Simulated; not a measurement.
# IrRu2: properties of a relaxed candidate, part 3 of 3

Aim: for this structure of IrRu2, see whether it has a gap, which orbitals make up the states near it and how charge is shared, tighten the relaxation, test it by its phonons and repeat the electronic structure at other levels of theory.

DFT PBE, scalar-relativistic, plane waves, PAW.

## (4) Linear response at Γ

input.yaml reads:

```yaml
crystal:
  lattice:
    - [-1.354086312, 1.354086312, 5.7496433753]
    - [1.354086312, -1.354086312, 5.7496433753]
    - [1.354086312, 1.354086312, -5.7496433753]
  atoms:
    - { symbol: Ru, position: [0.331231336, 0.331231336, 0.0] }
    - { symbol: Ru, position: [0.668768664, 0.668768664, 0.0] }
    - { symbol: Ir, position: [0.0, 0.0, 0.0] }
basis:
  ecutwfc: 420
kpoints:
  mp_grid: { grid: [24, 24, 24] }
hamiltonian:
  xc: pbe
scf:
  occupations: { method: fermi_dirac, width: 0.15 }
output:
  eigenvalues: true
phonons:
  method: dfpt
  eigenvectors: true
```

On the command line:

```console
> dft run input.yaml --threads 1 --pin off --max-ram 3072MiB --backend cpu --events-out ev --progress --plain --runs-dir out
```

The program printed:

```text
Warning: RAYON_NUM_THREADS=1 ignored (pool sized by the plan → 1); use --threads N
band count auto-derived: 31 (N_el = 49.0; filled up to band 25; 30 by the electrons, moments and atoms)
zone centre: on kpoints.mp_grid the ground state, and the responses unless they are solved on pairs of k-points, stand on 1963 of the mesh's 13824 k-points, reduced under 4 symmetry operations, with k and −k counted as one. Each operation leaves every solved displacement unchanged or reverses it
Engine: dft, x86_64-unknown-linux-gnu
Pseudopotentials: kind: paw
Pseudopotential: Ru, paw, valence charge 16, recommended cutoff 420 eV (normal), Ru.paw
Pseudopotential: Ir, paw, valence charge 17, recommended cutoff 420 eV (normal), Ir.paw
Functional definition: PBE
  parameter kappa = 0.804
  parameter beta = 0.06672455060314922
  exchange = pbe_x(kappa = kappa, mu = beta*pi^2/3)
  correlation = pbe_c(beta = beta)
Crystal: 3 atoms, lattice volume = 42.169 Å³
Basis set: ecut = 420 eV, 831 PW (Γ), exchange–correlation on 90×90×90 points (8 copies of the dense FFT grid, shifted against one another)
Bands: 31, of which v1, the nominal top of the filled ones, is band 25 counted from 1 (24 counted from 0)
Symmetry: 16 space group operations
k-points: 1963 of 13824 (irreducible under 4 space group operations, time reversal used)
Non-local potential: Ru, projectors of the file, l = 0: 3, l = 1: 2, l = 2: 2, l = 3: 1
Non-local potential: Ir, projectors of the file, l = 0: 3, l = 1: 2, l = 2: 2, l = 3: 1
PAW form: soft (Blöchl's): semilocal exchange-correlation on the pseudo side does not see the compensation charge
PAW one-centre angular grid: Ru, 590 points (default); XC on 64 Gauss nodes
PAW one-centre angular grid: Ir, 590 points (default); XC on 64 Gauss nodes
Initial density: superposition of atomic densities (neutral atoms: chi_scale 0, normalization atom), corrected by the library's trained network
Initial wavefunctions: pseudopotential atomic-orbital guess
Functional: x = pbe(κ = 0.804, μ = 0.2195149727645171), c = pbe(β = 0.06672455060314922)
SCF iter   1: F=—  HF=-23692.775325 eV  |F-HF|=—  |Δ(HF+E_count)|=         —  Δρ=1.21e-2  dr2=2.00e-1  ethr=1.77e-3  ⟨swp⟩=4.9  Hψ=205762  notcnv=0
preconditioner: auto → Kerker (q_TF=auto, 2.797 Å⁻¹)  [metal: Δε(μ)=0.000 eV  Ē_g=6.948 eV  σ=0.150 eV  W_gap=0.00  n_scr=12 (ndim 8)  ℏωp=28.6 eV  f_vac=0.000  D(μ)=3.00/eV (n_scr^D=42)]
SCF iter   2: F=—  HF=-23692.769667 eV  |F-HF|=—  |Δ(HF+E_count)|=   5.66e-3  Δρ=6.57e-3  dr2=7.22e-2  ethr=4.09e-4  ⟨swp⟩=1.0  Hψ=76557  notcnv=0
SCF iter   3: F=—  HF=-23692.765005 eV  |F-HF|=—  |Δ(HF+E_count)|=   4.66e-3  Δρ=1.05e-3  dr2=1.93e-3  ethr=1.47e-4  ⟨swp⟩=1.0  Hψ=60853  notcnv=0
SCF iter   4: F=—  HF=-23692.764730 eV  |F-HF|=—  |Δ(HF+E_count)|=   2.75e-4  Δρ=2.76e-4  dr2=5.65e-5  ethr=3.94e-6  ⟨swp⟩=2.6  Hψ=97258  notcnv=0
SCF iter   5: F=—  HF=-23692.764722 eV  |F-HF|=—  |Δ(HF+E_count)|=   7.74e-6  Δρ=9.09e-5  dr2=3.00e-6  ethr=1.15e-7  ⟨swp⟩=1.6  Hψ=77186  notcnv=0
SCF iter   6: F=—  HF=-23692.764770 eV  |F-HF|=—  |Δ(HF+E_count)|=   4.76e-5  Δρ=2.01e-5  dr2=1.78e-7  ethr=6.12e-9  ⟨swp⟩=2.0  Hψ=85119  notcnv=0
SCF iter   7: F=—  HF=-23692.764770 eV  |F-HF|=—  |Δ(HF+E_count)|=   1.30e-8  Δρ=6.06e-6  dr2=1.22e-8  ethr=3.64e-10  ⟨swp⟩=2.3  Hψ=102549  notcnv=0
SCF iter   8: F=—  HF=-23692.764770 eV  |F-HF|=—  |Δ(HF+E_count)|=   1.29e-9  Δρ=1.44e-6  dr2=7.00e-10  ethr=2.49e-11  ⟨swp⟩=2.3  Hψ=88837  notcnv=0
SCF iter   9: F=—  HF=-23692.764770 eV  |F-HF|=—  |Δ(HF+E_count)|=  5.82e-11  Δρ=4.24e-7  dr2=4.06e-11  ethr=1.43e-12  ⟨swp⟩=2.5  Hψ=91164  notcnv=0
SCF iter  10: F=-23692.764770 eV  HF=-23692.764770 eV  |F-HF|=3.64e-12  |Δ(HF+E_count)|=  3.64e-12  Δρ=8.21e-8  dr2=1.43e-12  ethr=1.00e-12  ⟨swp⟩=5.0  Hψ=253881  notcnv=0
SCF 1 converged in 10 iterations: F = -23692.764770 eV  dr2 = 1.43e-12
DFPT response loops at Γ: preconditioner auto → Kerker (q_TF=auto, 2.797 Å⁻¹) (partly filled bands, converged f_vac=0.000); β = 1.00, the filter's whole step (`scf.mixing.beta` (0.50) is not read by the response loops under this deck's `scf.mixing.preconditioner`; to damp them name `kerker` or `kerker_dos`, under which they read `scf.mixing.beta`, and type it under 1.00, their step now; both keys bind the ground state too); Broyden in place of MSR1
the run's response loops start from zero, take more passes and end by a threshold: the memory limit or budget leaves too little room for the subspace of the ground state's own states beside the solves, or none could be made (phonons.method)
```

Run time: 21 min. Hardware: 1 thread of Intel Xeon Platinum 8259CL at 2.50GHz (Skylake/Cascade Lake), shared host.

It was stopped at the time limit.

## (5) The same geometry with LDA

input.yaml reads:

```yaml
crystal:
  lattice:
    - [-1.3531298, 1.3531298, 5.7458812]
    - [1.3531298, -1.3531298, 5.7458812]
    - [1.3531298, 1.3531298, -5.7458812]
  atoms:
    - { symbol: Ru, position: [0.331366, 0.331366, 0.0] }
    - { symbol: Ru, position: [0.668634, 0.668634, 0.0] }
    - { symbol: Ir, position: [0.0, 0.0, 0.0] }
basis:
  ecutwfc: 420
kpoints:
  mp_grid: { grid: [24, 24, 24] }
  band_path:
    path:
      - [[0.0, 0.0, 0.0], [0.0, 0.0, 0.5], [0.25, 0.25, 0.25], [0.0, 0.5, 0.0], [0.0, 0.0, 0.0], [0.5, 0.5, -0.5], [0.26386455, 0.73613545, -0.26386455]]
      - [[-0.26386455, 0.26386455, 0.26386455], [0.0, 0.0, 0.0]]
      - [[0.0, 0.0, 0.5], [-0.02772909, 0.02772909, 0.5]]
      - [[0.5, 0.5, -0.02772909], [0.5, 0.5, -0.5]]
    npoints: 14
hamiltonian:
  xc: lda
scf:
  occupations: { method: gaussian, width: 0.1 }
  n_extra_bands: 7
output:
  forces: true
  stress: true
  eigenvalues: true
  populations: true
  dos: { projected: true, de: 0.02, nscf_kmesh: { grid: [29, 29, 29] } }
  bader: true
  write_density: true
  write_potential: true
  elf: true
  volumetric_format: npy
```

On the command line:

```console
> dft run input.yaml --threads 1 --pin off --max-ram 3072MiB --backend cpu --events-out ev --progress --plain --runs-dir out
```

The program printed:

```text
Warning: RAYON_NUM_THREADS=1 ignored (pool sized by the plan → 1); use --threads N
basis.fft_grid_basis auto: the FFT boxes are laid along the combinations [[1, -1, 0], [0, 1, 0], [1, 0, 1]] of the cell's own vectors, 3.827, 6.056 and 2.706 Å long. The dense box has 27×45×20 points. Along the cell's own vectors, as sized, it would have 45×45×45, 3.75 times as many. Of the 16 symmetry operations that the crystal satisfies within crystal.symmetry.tolerance (time reversal apart; of a slab, those that keep its plane) the dense box along the cell's own vectors carries 16, and the one as laid loses 14 of those. basis.fft_grid_basis: typed keeps the cell's own vectors: state it where this run's energies or levels are differenced outside the engine with another run's, or held beside a run that keeps those vectors. Those combinations have planes normal to reciprocal vector 3, as the cell's own vectors have. Each planar average written beside output.write_density, output.write_potential has a row for each plane of the box: 20. The volumetric files lie along those combinations, not along the cell's own vectors: a cube or XSF file states them, and fields.json those of NumPy files.
scf.n_extra_bands = 7 over 25 filled bands (N_el = 49.0): the run solves 32 bands
Engine: dft, x86_64-unknown-linux-gnu
Pseudopotentials: kind: paw
Pseudopotential: Ru, paw, valence charge 16, recommended cutoff 420 eV (normal), Ru.paw
Pseudopotential: Ir, paw, valence charge 17, recommended cutoff 420 eV (normal), Ir.paw
Functional definition: SPW92
  exchange = slater_x
  correlation = pw_c
Crystal: 3 atoms, lattice volume = 42.082 Å³
Basis set: ecut = 420 eV, 831 PW (Γ), FFT grids on a1−a2, a2, a1+a3
Bands: 32, of which v1, the nominal top of the filled ones, is band 25 counted from 1 (24 counted from 0)
Symmetry: 16 space group operations
Space group: I4/mmm (ITA 139), of the structure as read, at distance tolerance 3.5e-5 Å
k-points: 1063 of 13824
Non-local potential: Ru, projectors of the file, l = 0: 3, l = 1: 2, l = 2: 2, l = 3: 1
Non-local potential: Ir, projectors of the file, l = 0: 3, l = 1: 2, l = 2: 2, l = 3: 1
PAW form: soft (Blöchl's): semilocal exchange-correlation on the pseudo side does not see the compensation charge
PAW frozen core: Ru, regenerated for the run's functional, and the local potential with it (the file was generated under x = pbe(κ = 0.804, μ = 0.2195149727645171), c = pbe(β = 0.06672455060314922))
PAW frozen core: Ir, regenerated for the run's functional, and the local potential with it (the file was generated under x = pbe(κ = 0.804, μ = 0.2195149727645171), c = pbe(β = 0.06672455060314922))
PAW one-centre angular grid: Ru, 590 points (default); XC on 64 Gauss nodes
PAW one-centre angular grid: Ir, 590 points (default); XC on 64 Gauss nodes
Initial density: superposition of atomic densities (neutral atoms: chi_scale 0, normalization atom), corrected by the library's trained network
Initial wavefunctions: pseudopotential atomic-orbital guess
Functional: x = slater, c = lda
SCF iter   1: F=—  HF=-23179.848329 eV  |F-HF|=—  |Δ(HF+E_count)|=         —  Δρ=9.10e-3  dr2=5.48e-2  ethr=1.77e-3  ⟨swp⟩=5.3  Hψ=118814  notcnv=0  defer=24
preconditioner: auto → Kerker (q_TF=auto, 2.798 Å⁻¹)  [metal: Δε(μ)=0.001 eV  Ē_g=8.010 eV  σ=0.100 eV  W_gap=0.00  n_scr=12 (ndim 8)  ℏωp=28.6 eV  f_vac=0.000  D(μ)=2.90/eV (n_scr^D=34)]
SCF iter   2: F=—  HF=-23179.846087 eV  |F-HF|=—  |Δ(HF+E_count)|=   2.24e-3  Δρ=5.05e-3  dr2=2.51e-2  ethr=1.12e-4  ⟨swp⟩=1.0  Hψ=42521  notcnv=0  defer=24
SCF iter   3: F=—  HF=-23179.843231 eV  |F-HF|=—  |Δ(HF+E_count)|=   2.86e-3  Δρ=9.05e-4  dr2=9.06e-4  ethr=5.12e-5  ⟨swp⟩=1.9  Hψ=40636  notcnv=0  defer=24
SCF iter   4: F=—  HF=-23179.843106 eV  |F-HF|=—  |Δ(HF+E_count)|=   1.25e-4  Δρ=2.09e-4  dr2=4.14e-5  ethr=1.85e-6  ⟨swp⟩=2.2  Hψ=51416  notcnv=0  defer=24
SCF iter   5: F=—  HF=-23179.843099 eV  |F-HF|=—  |Δ(HF+E_count)|=   6.74e-6  Δρ=6.75e-5  dr2=1.16e-6  ethr=8.46e-8  ⟨swp⟩=1.4  Hψ=34538  notcnv=0  defer=24
SCF iter   6: F=—  HF=-23179.843099 eV  |F-HF|=—  |Δ(HF+E_count)|=   1.28e-7  Δρ=1.54e-5  dr2=1.45e-7  ethr=2.04e-10  ⟨swp⟩=12.0  Hψ=237428  notcnv=0
SCF iter   7: F=-23179.843099 eV  HF=-23179.843099 eV  |F-HF|=4.94e-9  |Δ(HF+E_count)|=   2.24e-8  Δρ=4.24e-6  dr2=8.44e-9  ethr=2.04e-10  ⟨swp⟩=7.1  Hψ=181796  notcnv=0
SCF 1 converged in 7 iterations: F = -23179.843099 eV  dr2 = 8.44e-9
NSCF: frozen V_eff on 130 k-points
NSCF: frozen V_eff on 1800 k-points
SCF converged after 7 iterations
Free energy (F): -23179.843099 eV
Harris-Foulkes:  -23179.843099 eV  (|F-HF|=4.94e-9)
Internal energy: -23179.828685 eV  (E = F + TS)
E sigma→0 (E₀):  -23179.835892 eV
Entropy (-TS):   -0.014414 eV (-4.805 meV/atom)
Fermi energy:    23.315221 eV
--- Per-component energies (eV) ---
  E_band       = -228.154176
  E_kinetic    = 1648.750625
  E_local      = -3655.529220  (includes V_loc(G=0)·N_el)
  E_nonlocal   = 776.354535
  E_hartree    = 1232.936177
  E_xc         = -644.580926
  E_vxc        = -776.494552  (∫ρ·V_xc dr)
  E_paw        = -15635.483826  (= ΣΔE_a)
  E_vpaw       = -687.107555  (= ΣTr[D̂ρ^β])
  E_aug_tail   = -0.000402  (compensation charges beyond the density's cutoff)
  E_ewald      = -6903.830621
  E_core_change = 1.554972  (= ΣΔE_core)
  E_smearing   = -0.014414  (= −TS)
  E_closure    = 0.000000  (closes the sum)
  Σ components = -23179.843099   (vs F -23179.843099, Δ=0.00e0)
--- Forces (eV/Å), atoms counted from 1 ---
  atom   1  Ru    -0.00000000     0.00000000    -0.02417014
  atom   2  Ru     0.00000000     0.00000000     0.02417014
  atom   3  Ir    -0.00000000     0.00000000     0.00000000
  max |Σ_I F_I| component: 3.47e-18 eV/Å
--- Stress (GPa, compression-positive) ---
      -16.529014       0.000000       0.000000
        0.000000     -16.529014      -0.000000
        0.000000      -0.000000     -16.524389
  P = ⅓ Tr σ = -16.5275 GPa (-165.275 kbar)
--- Band table (eV; the first three rows and the last of 1063) ---
  k-point 0: bands = ["-69.2607", "-49.5769", "-49.4547", "-26.0674", "-25.8397", "-25.8397", "-19.8282", "-19.3773", "-19.3773", "-19.3142", "-19.1722", "-19.1722", "14.1596", "16.9863", "17.3629", "17.6556", "18.0964", "20.3896", "20.3896", "20.4917", "22.4880", "22.6625", "22.8800", "23.0932", "23.3944", "23.3944", "23.7061", "23.7061", "24.1081", "24.3967", "37.8497", "38.8570"]
  k-point 1: bands = ["-69.2599", "-49.5740", "-49.4539", "-26.0659", "-25.8470", "-25.8465", "-19.8242", "-19.3993", "-19.3863", "-19.2987", "-19.1832", "-19.1791", "14.2603", "17.0696", "17.4224", "17.7324", "18.1499", "20.3137", "20.4385", "20.5449", "22.0826", "22.1305", "22.7976", "22.9839", "23.3920", "23.7043", "23.7320", "23.7625", "24.5347", "24.5909", "38.0178", "38.4077"]
  k-point 2: bands = ["-69.2576", "-49.5657", "-49.4515", "-26.0615", "-25.8682", "-25.8662", "-19.8127", "-19.4407", "-19.4129", "-19.2762", "-19.2150", "-19.1994", "14.5565", "17.3130", "17.5992", "17.9563", "18.3082", "20.0977", "20.5643", "20.7035", "21.3034", "21.4081", "22.5427", "23.0283", "23.3862", "23.5457", "23.6999", "23.7449", "25.3547", "25.3732", "37.4706", "38.4221"]
  k-point 1062: bands = ["-69.2607", "-49.5772", "-49.4544", "-26.0677", "-25.8398", "-25.8398", "-19.8061", "-19.3747", "-19.3747", "-19.3375", "-19.1747", "-19.1747", "14.9015", "16.6729", "16.7564", "16.9970", "19.0814", "19.7941", "21.0763", "21.0763", "21.4475", "21.4475", "21.4655", "22.1324", "23.1994", "23.4128", "24.7837", "25.3122", "25.3122", "26.3099", "35.8058", "35.9466"]
--- Löwdin populations: 3 sites ---
  site symbol       q [e]
     0     Ru     15.9553
     1     Ru     15.9553
     2     Ir     16.7097
  spilling = 0.007751 (of n_electrons = 49.000000)
--- Bader charges: 3 sites ---
  site symbol  charge [e]  shift [e]
     0     Ru      0.1209     0.0001
     1     Ru      0.1208     0.0001
     2     Ir     -0.2417     0.0001
  estimated error of the sums over rays = 3.6e-4 e
```

Wall time 4.8 min (1 thread of Intel Xeon Platinum 8259CL at 2.50GHz (Skylake/Cascade Lake), shared host); peak memory 1.7 GiB.

Site by site:

| atom | Löwdin electrons | Bader charge (e) | Bader volume (Å³) |
| --- | --- | --- | --- |
| Ru1 | 15.96 | +0.12 | 13.4 |
| Ru2 | 15.96 | +0.12 | 13.4 |
| Ir3 | 16.71 | -0.24 | 15.2 |

The Löwdin counts miss 0.38 of the 49 electrons, which the atomic orbitals do not span, so they are no charges.

From bands.tsv, the levels nearest the Fermi level at the path's corners, in eV from the Fermi level:

```
point  band 21  band 22  band 23  band 24  band 25  band 26  band 27  band 28
    Γ    -0.83    -0.65    -0.43    -0.22     0.08     0.08     0.39     0.39
    X    -0.37     0.04     1.46     1.90     1.99     2.05     2.05     2.96
    P     0.05     0.05     0.91     1.04     1.90     2.05     2.05     5.06
    N    -2.51    -2.35    -2.00    -0.03     0.39     0.47     1.48     1.49
    Γ    -0.83    -0.65    -0.43    -0.22     0.08     0.08     0.39     0.39
    M    -1.87    -1.87    -1.85    -1.18    -0.12     0.10     1.47     2.00
    S    -2.77    -1.48    -1.03    -0.83    -0.40     1.01     1.02     2.04
   S0    -2.77    -1.48    -1.03    -0.83    -0.40     1.01     1.02     2.04
    Γ    -0.83    -0.65    -0.43    -0.22     0.08     0.08     0.39     0.39
    X    -0.37     0.04     1.46     1.90     1.99     2.05     2.05     2.96
    R    -0.34     0.06     1.40     1.50     1.90     1.96     2.01     3.45
    G    -0.34     0.06     1.40     1.50     1.90     1.96     2.01     3.45
    M    -1.87    -1.87    -1.85    -1.18    -0.12     0.10     1.47     2.00
```

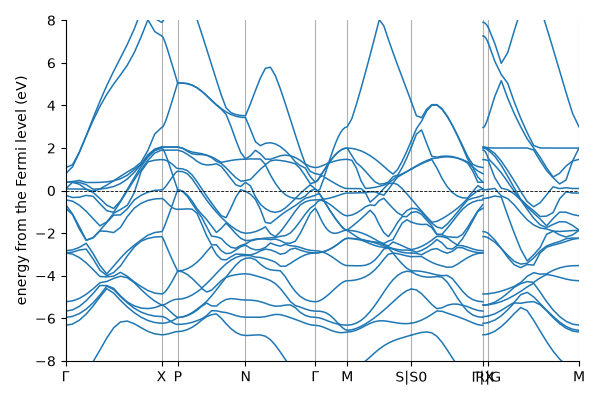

Bands along the path. Deeper bands lie below the window drawn.

States per cell in windows of 1 eV, from dos.tsv and pdos.tsv (zero at the Fermi level):

| from | to | total | Ru 5s | Ru 4d | Ir 5d |
| --- | --- | --- | --- | --- | --- |
| -8 | -7 | 0.36 | 0.11 | 0.04 | 0.03 |
| -7 | -6 | 1.69 | 0.24 | 0.62 | 0.55 |
| -6 | -5 | 4.11 | 0.42 | 1.87 | 1.65 |
| -5 | -4 | 3.34 | 0.12 | 2.02 | 1.12 |
| -4 | -3 | 3.68 | 0.14 | 2.30 | 1.10 |
| -3 | -2 | 4.81 | 0.19 | 2.98 | 1.44 |
| -2 | -1 | 3.37 | 0.12 | 2.16 | 0.93 |
| -1 | 0 | 3.45 | 0.09 | 2.27 | 0.96 |
| 0 | 1 | 2.96 | 0.08 | 2.05 | 0.75 |
| 1 | 2 | 3.80 | 0.10 | 2.65 | 0.96 |
| 2 | 3 | 0.79 | 0.15 | 0.33 | 0.12 |
| 3 | 4 | 0.76 | 0.19 | 0.20 | 0.09 |
| 4 | 5 | 0.76 | 0.19 | 0.13 | 0.07 |
| 5 | 6 | 0.70 | 0.17 | 0.07 | 0.04 |

Below -8 eV lie 24 or so more states.

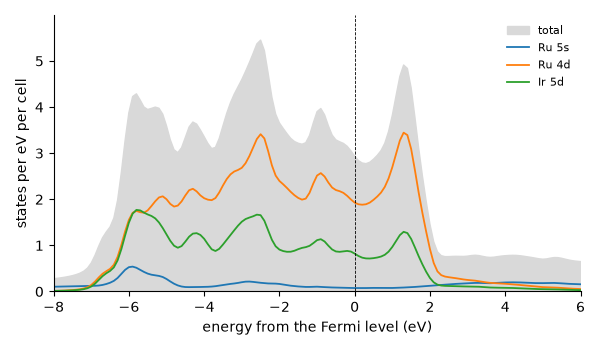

Total and projected density of states, smoothed over about 0.40 eV.

Axes a, b and c in the maps are those of this run's conventional cell (a, b, c = 2.706, 2.706, 11.492 Å).

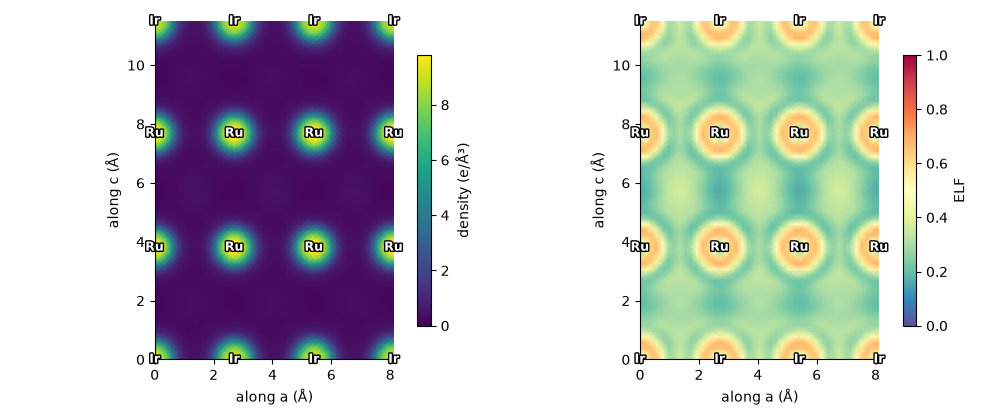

Density (left) and ELF (right) in a lattice plane of the grid's cell (edges 2.71 and 11.49 Å, at 0.000 of the third edge), which holds Ru and Ir. Only atoms in the plane are labelled. Both are smooth fields of the valence electrons: close to the nuclei they are not physical.

## (6) Comparison of the levels of theory

| level | gap (eV) | pressure (GPa) | CPU time | against the first |
| --- | --- | --- | --- | --- |
| PBE | 0.00 | 0.0 | 4.5 min | × 1 |
| LDA | 0.00 | -16.5 | 4.7 min | × 1 |

All at the geometry relaxed with the first.

## (7) Results

The summary covers parts 1 to 3.

| quantity | value |
| --- | --- |
| gap | none (metal) |
| states at the Fermi level | 2.68 per eV per cell |
| Bader charges | Ru +0.13, Ir -0.26 e |
| gap (LDA) | none (metal) |
| states at the Fermi level (LDA) | 2.67 per eV per cell |
| Bader charges (LDA) | Ru +0.12, Ir -0.24 e |

In words: It comes out metallic. Of the projected weight within 0.25 eV of the Fermi level, the largest part is Ru 4d (68 %) and Ir 5d (29 %). Bader charges reach 0.3 e, so charge transfer in this metal is small. All levels find a metal. At this fixed cell LDA gives -16.5 GPa, so it would relax to a smaller volume. These runs have no spin-orbit coupling; with Ir it would split and shift bands.
